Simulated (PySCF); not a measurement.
## Excited-state calculation, with input and output: C$_{4}$H$_{4}$F$_{2}$O$_{2}$

- system: C$_{4}$H$_{4}$F$_{2}$O$_{2}$
- method: TDA PW91/pcseg-1, vertical, gas phase, core orbitals frozen in the response (PySCF 2.14.0)

The geometry comes from this level: GFN2-xTB. It belongs to a series of runs on one base structure; here: PW91/pcseg-1; 1 states, TDA; aux def2-universal-jkfit.

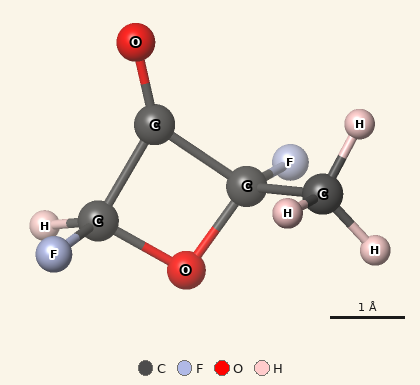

Fig. 1: The structure (ball-and-stick view, seen at a tilt).

Input:
```
{"job": {"kind": "uv", "xc": "PW91", "basis": "pcseg-1", "nstates": 1, "ntriplets": 2, "tda": true, "scf": {"aux": "def2-universal-jkfit"}}, "charge": 0, "multiplicity": 1}
C      1.620812     0.262695     0.019739
C      0.319484    -0.401423    -0.368156
F      0.527365    -1.276870    -1.400471
O     -0.376059    -1.056057     0.686130
C     -1.539091    -0.277020     0.570567
F     -1.755380     0.481305     1.678195
C     -0.911875     0.496446    -0.601430
O     -1.223425     1.379047    -1.325133
H      2.012655     0.798229    -0.841046
H      1.449958     0.953520     0.840673
H      2.328020    -0.502552     0.329772
H     -2.451267    -0.858005     0.385135
```

The first line tells a small driver script what to run in PySCF; the rest is the geometry in Å.

Machine: 1 CPU thread, shared host.

Launched with:
```bash
OMP_NUM_THREADS=1 python <driver script> task.json out
```

Output:
```
final grid: 111944 points
cycle   1  E = -504.4508424066  dE =  1.334e+00  |g| = 1.112e+00  |ddm| = 3.665e+00
cycle   2  E = -503.0385609986  dE =  1.412e+00  |g| = 2.911e+00  |ddm| = 3.575e+00
cycle   3  E = -504.6436266664  dE = -1.605e+00  |g| = 4.254e-01  |ddm| = 2.928e+00
cycle   4  E = -504.6748032945  dE = -3.118e-02  |g| = 1.993e-01  |ddm| = 5.363e-01
cycle   5  E = -504.6811283332  dE = -6.325e-03  |g| = 7.393e-02  |ddm| = 2.075e-01
cycle   6  E = -504.6822066490  dE = -1.078e-03  |g| = 1.924e-02  |ddm| = 7.069e-02
cycle   7  E = -504.6822717572  dE = -6.511e-05  |g| = 7.154e-03  |ddm| = 2.048e-02
cycle   8  E = -504.6822811417  dE = -9.385e-06  |g| = 1.687e-03  |ddm| = 6.415e-03
cycle   9  E = -504.6822817123  dE = -5.706e-07  |g| = 4.436e-04  |ddm| = 1.976e-03
cycle  10  E = -504.6822817478  dE = -3.547e-08  |g| = 1.502e-04  |ddm| = 4.691e-04
cycle  11  E = -504.6822817511  dE = -3.315e-09  |g| = 5.268e-05  |ddm| = 1.330e-04
cycle  12  E = -504.6822817516  dE = -4.767e-10  |g| = 1.299e-05  |ddm| = 6.103e-05
converged SCF energy = -504.6822817516

Static polarisability (au): isotropic 47.162, principal 39.969 47.284 54.232

Singlet excitations
state   eV       nm        f      main configurations
  1   3.5985    344.5   0.00014   H->L 1.00

Triplet excitations (Tamm-Dancoff, eV): 3.0101 4.7683
```

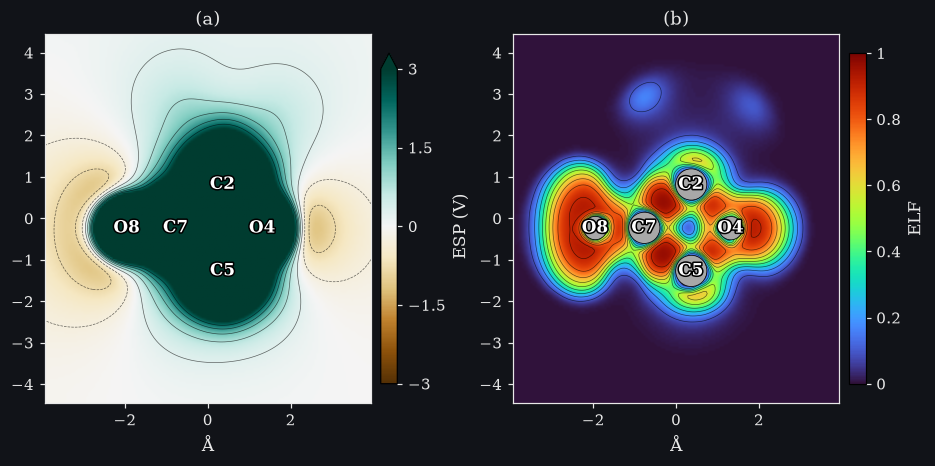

Fig. 2: (a) electrostatic potential; (b) ELF on the plane of atoms C2, O4 and C5. Grey discs, where drawn, cover atomic cores. Atoms in the plane: C and O. C–O (1.18 Å): the ELF peaks at about 0.85 between the atoms; a double or triple bond.

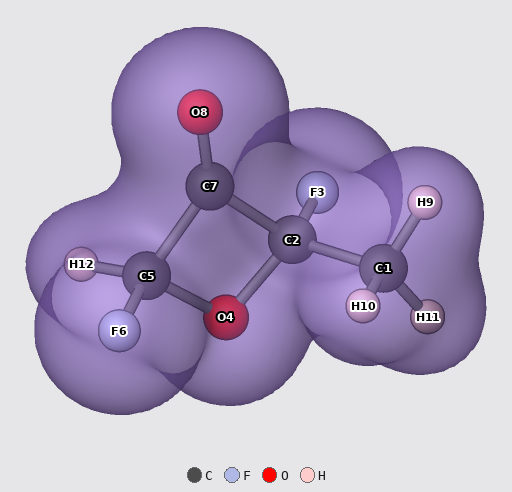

Fig. 3: Isosurface of the total electron density at 0.1 e/Å³ (purple), seen face on. At this value the surface is in one piece. On the grid the lowest density along these lines, outside the cores, is 3 e/Å³ (C–O, 1.18 Å), 1.8 e/Å³ (C–F, 1.36 Å), 1.7 e/Å³ (C–C, 1.51 Å) and 1.9 e/Å³ (C–H, 1.09 Å).

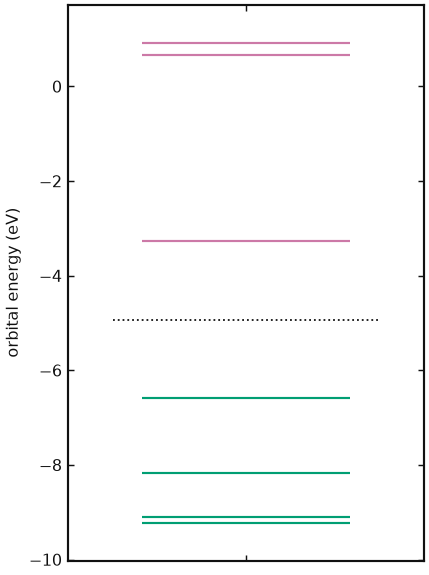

Fig. 4: Orbital energies near the frontier; the dotted line parts filled from empty levels, and levels within 0.02 eV of each other stand side by side. Highest filled −6.59 eV, lowest empty −3.27 eV, 3.32 eV apart.

Summary:

| quantity | value |
| --- | --- |
| outcome | converged |
| total energy | −504.682282 hartree |
| HOMO | −6.59 eV |
| LUMO | −3.27 eV |
| dipole moment | 0.88 D |
| mean polarisability | 47.16 a.u. |
| lowest singlet excitation | 3.60 eV |
| wall time | 46 s |
| peak memory | 0.72 GiB |

Remarks:

Settings chosen away from the usual ones: PW91/pcseg-1; 1 states, TDA; aux def2-universal-jkfit.

Hardware used: one thread of Intel Xeon Platinum 8259CL. The machine was shared with other jobs.
